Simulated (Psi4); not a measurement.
# C2H3ClO (SMILES CC(=O)Cl): HF/STO-3G

Aim: the vertical singlet–triplet gap of C2H3ClO at HF/STO-3G, from 2 runs. Input form: a Python script.

Program for the calculation: Psi4 1.11.

5 further runs of the same task are left out: 5 that didn't finish.

## Step 1: Starting point

C2H3ClO has 7 atoms, charge 0, and is taken as a singlet. As SMILES, `CC(=O)Cl`. Geometry: relaxed at PBE0-D4/def2-TZVP.

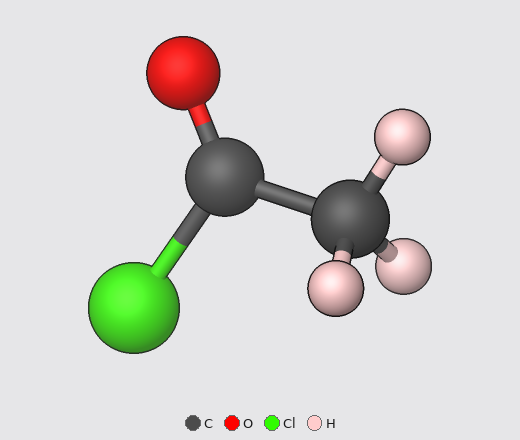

The structure, seen from a chosen angle (carbon dark grey, oxygen red, chlorine green, hydrogen pink).

## Step 2: A single-point energy at HF/STO-3G

c2h3clo.xyz reads:

```xyz
7
C2H3ClO
C      0.144710     0.666770     0.108700
C      0.017280    -0.815930     0.021550
O      0.681540    -1.630880     0.555040
Cl    -1.337090    -1.306820    -1.047030
H      0.973300     0.921250     0.767410
H     -0.788440     1.089970     0.484050
H      0.308710     1.075650    -0.889730
```

calc.py reads:

```python
import psi4

psi4.set_memory('2200 MB')
psi4.set_num_threads(1)
psi4.set_output_file('output.dat', False)

with open('c2h3clo.xyz') as f:
    atoms = ''.join(f.readlines()[2:])
geom = psi4.geometry('0 1\n' + atoms + 'symmetry c1')

psi4.set_options({
    'basis': 'STO-3G',
    'puream': True,
    'e_convergence': 1e-09,
    'd_convergence': 1e-08,
    'scf_type': 'pk',
})

E, wfn = psi4.energy("hf", return_wfn=True)
psi4.oeprop(wfn, "WIBERG_LOWDIN_INDICES", "MULLIKEN_CHARGES", "DIPOLE")
print(f'hf energy: {E:.10f} Eh')
for k, v in sorted(psi4.core.scalar_variables().items()):
    print(f'{k:45s} {v:18.10f}')
```

Command:

```bash
$ python calc.py
```

output.dat, cut to the lines that bear on the results:

```text
[...]
  Running in c1 symmetry.
[...]
  Nuclear repulsion =  149.658224700313241
[...]
  Multiplicity = 1
[...]
  Nalpha       = 20
  Nbeta        = 20
[...]
    Number of basis functions: 27
[...]
   @RHF iter   1:  -604.78830456368303   -2.00683e+00   1.86953e-02 ADIIS/DIIS
[...]
   @RHF iter  11:  -604.96318664745718   -3.41061e-13   3.88545e-09 DIIS
[...]
    Orbital Energies [Eh]
    ---------------------
    Doubly Occupied:
       1A   -103.683967     2A    -20.366333     3A    -11.222258
       4A    -11.098820     5A    -10.369637     6A     -7.813608
       7A     -7.808291     8A     -7.808054     9A     -1.414422
      10A     -1.059412    11A     -0.978668    12A     -0.714764
      13A     -0.631363    14A     -0.611051    15A     -0.606028
      16A     -0.534013    17A     -0.496085    18A     -0.395123
      19A     -0.388982    20A     -0.369767
[...]
  @RHF Final Energy:  -604.96318664745718
   => Energetics <=
    Nuclear Repulsion Energy =            149.6582247003132409
    One-Electron Energy =               -1132.5015311221079628
    Two-Electron Energy =                 377.8801197743376861
    Total Energy =                       -604.9631866474570643
[...]
 Multipole Moments:
 ------------------------------------------------------------------------------------
     Multipole            Electronic (a.u.)      Nuclear  (a.u.)        Total (a.u.)
 ------------------------------------------------------------------------------------
 L = 1.  Multiply by 2.5417464519 to convert [e a0] to [Debye]
 Dipole X            :         -2.1234915            2.5048252            0.3813337
 Dipole Y            :         -4.8826764            5.8006042            0.9179279
 Dipole Z            :         -1.6361688            1.9296136            0.2934448
 Magnitude           :                                                    1.0363960
[...]
  Mulliken Charges: (a.u.)
   Center  Symbol    Alpha    Beta     Spin     Total
       1     C     3.09912  3.09912  0.00000 -0.19824
       2     C     2.85846  2.85846  0.00000  0.28308
       3     O     4.09150  4.09150  0.00000 -0.18301
       4    CL     8.59810  8.59810  0.00000 -0.19621
       5     H     0.45234  0.45234  0.00000  0.09533
       6     H     0.45023  0.45023  0.00000  0.09954
       7     H     0.45025  0.45025  0.00000  0.09950
   Total alpha = 20.00000, Total beta = 20.00000, Total charge = -0.00000
  Wiberg Bond Indices using Orthogonal Lowdin Orbitals:
[...]
```

On the terminal:

```text
hf energy: -604.9631866475 Eh
CURRENT ENERGY                                   -604.9631866475
CURRENT REFERENCE ENERGY                         -604.9631866475
DD SOLVATION ENERGY                                 0.0000000000
HF KINETIC ENERGY                                 595.5483979440
HF POTENTIAL ENERGY                             -1200.5115845915
HF TOTAL ENERGY                                  -604.9631866475
HF VIRIAL RATIO                                     2.0158086039
NUCLEAR REPULSION ENERGY                          149.6582247003
ONE-ELECTRON ENERGY                             -1132.5015311221
PCM POLARIZATION ENERGY                             0.0000000000
PE ENERGY                                           0.0000000000
SCF ITERATION ENERGY                             -604.9631866475
SCF ITERATIONS                                     11.0000000000
SCF TOTAL ENERGY                                 -604.9631866475
TWO-ELECTRON ENERGY                               377.8801197743
```

It took 5.1 s on 1 thread of Intel Xeon at 2.50GHz (Skylake/Cascade Lake), shared host; peak memory 0.18 GiB.

## Step 3: The triplet: energy and forces at UHF/STO-3G

c2h3clo.xyz is that of step 2.

calc.py reads:

```python
import psi4

psi4.set_memory('2200 MB')
psi4.set_num_threads(1)
psi4.core.set_output_file('run.log', False)

with open('c2h3clo.xyz') as f:
    atoms = ''.join(f.readlines()[2:])
m = psi4.geometry('0 3\n' + atoms + 'symmetry c1\nno_reorient\nno_com')

psi4.set_options({
    'basis': 'STO-3G',
    'reference': 'uhf',
    'puream': True,
    'e_convergence': 1e-09,
    'd_convergence': 1e-08,
    'scf_type': 'pk',
    'maxiter': 100,
})

E = psi4.gradient('scf')
print('gradient / Eh bohr^-1')
print(E.np.round(6))
```

Command:

```bash
$ python calc.py
```

run.log, cut to the lines that bear on the results:

```text
[...]
  Running in c1 symmetry.
[...]
  Nuclear repulsion =  149.658224700313241
[...]
  Multiplicity = 3
[...]
  Nalpha       = 21
  Nbeta        = 19
[...]
    Number of basis functions: 27
[...]
   @UHF iter   1:  -604.72150937055426   -1.94004e+00   1.26115e-02 ADIIS/DIIS
[...]
   @UHF iter  18:  -604.84500467029636   -7.95808e-13   7.85322e-09 DIIS
[...]
   @S^2 Observed:                2.008161685E+00
[...]
  @UHF Final Energy:  -604.84500467029636
   => Energetics <=
    Nuclear Repulsion Energy =            149.6582247003132409
    One-Electron Energy =               -1132.1504313449358960
    Two-Electron Energy =                 377.6472019743263786
    Total Energy =                       -604.8450046702962482
  UHF NO Occupations:
  HONO-2 :   19  A 1.9974915
  HONO-1 :   20  A 1.0000000
[...]
 Multipole Moments:
 ------------------------------------------------------------------------------------
     Multipole            Electronic (a.u.)      Nuclear  (a.u.)        Total (a.u.)
 ------------------------------------------------------------------------------------
 L = 1.  Multiply by 2.5417464519 to convert [e a0] to [Debye]
 Dipole X            :         30.3337423          -29.8816723            0.4520700
 Dipole Y            :         63.0377523          -62.4952650            0.5424874
 Dipole Z            :         23.4379258          -23.0848188            0.3531070
 Magnitude           :                                                    0.7895216
[...]
  -Total Gradient:
     Atom            X                  Y                   Z
    ------   -----------------  -----------------  -----------------
       1       -0.004499018610    -0.015791991824    -0.003115059765
       2        0.220160291221    -0.248965150770     0.176432249988
       3       -0.208493056742     0.261467301808    -0.167479035229
       4       -0.000562319049     0.013028600582    -0.000536041678
       5        0.001779514091    -0.004764453004     0.001434824167
       6       -0.004441500602    -0.002427197543    -0.003061638407
       7       -0.003943910310    -0.002547109238    -0.003675299075
[...]
```

On the terminal:

```text
gradient / Eh bohr^-1
[[-0.004499 -0.015792 -0.003115]
 [ 0.22016  -0.248965  0.176432]
 [-0.208493  0.261467 -0.167479]
 [-0.000562  0.013029 -0.000536]
 [ 0.00178  -0.004764  0.001435]
 [-0.004442 -0.002427 -0.003062]
 [-0.003944 -0.002547 -0.003675]]
```

It took 5.1 s on 1 thread of Intel Xeon at 2.50GHz (Skylake/Cascade Lake), shared host; peak memory 0.18 GiB.

## Step 4: Outcome

At HF/STO-3G:

| quantity | value |
| --- | --- |
| singlet: total energy | -604.96319 Eh |
| singlet: dipole moment | 2.63 D |
| singlet: HOMO energy | -10.06 eV |
| singlet: LUMO energy | 6.89 eV |
| singlet: HOMO–LUMO gap | 16.95 eV |
| triplet: total energy | -604.84500 Eh |
| triplet: dipole moment | 2.01 D |
| triplet: HOMO energy (highest over α and β) | -6.20 eV |
| triplet: LUMO energy (lowest over α and β) | 4.22 eV |
| triplet: ⟨S²⟩ | 2.008 |
| triplet: largest force on an atom | 19.349 eV/Å |
| vertical energy of the triplet above the singlet | 3.216 eV |

**Reading.** At this shape the triplet lies 3.22 eV (310 kJ/mol) above the singlet. In a minimal basis such a difference can be off by several eV, whatever the method. Mulliken charges (singlet) run from -0.20 on C1 to +0.28 on C2.
